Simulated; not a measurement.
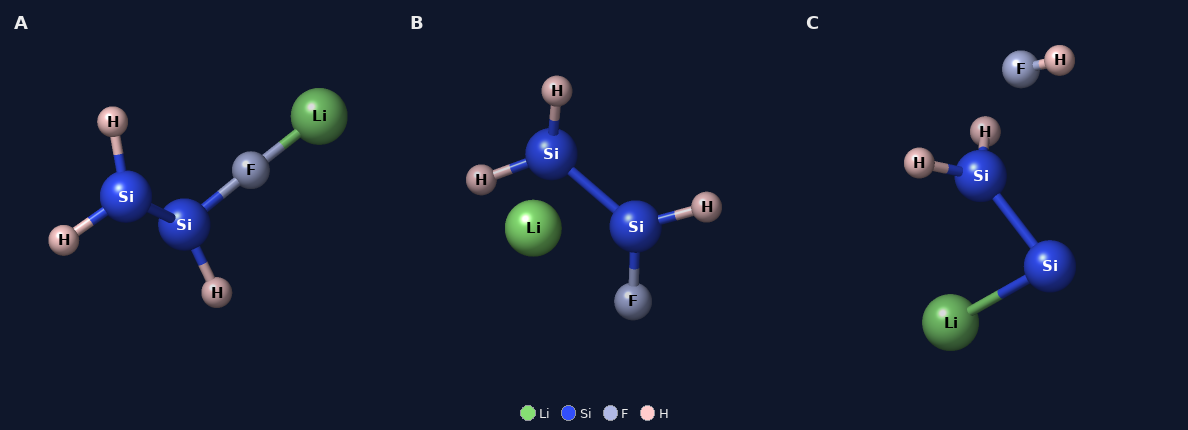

3 stationary structures of one formula. Charge +1, singlet. Geometries: PBE0-D4/def2-TZVP. Electronic energies: RHF-CCSD(T) (frozen core)/def2-TZVPP, without zero-point energy. No frequency run is at hand to confirm each as a minimum. Each is one conformer, not always the lowest.

Question: Which is lowest in energy, and by how much?

Answer: A is lowest (C1); B lies 38.1 kJ/mol above it (C1), C lies 248.3 kJ/mol above it (Cs).

Run times: 3 timed runs behind this (CCSD(T)/def2-TZVPP; inputs of 7 atoms) needed 28 to 31 s of wall time each, on 2 threads of Arm Neoverse V1. The hosts were shared with other jobs. The program was a development build.
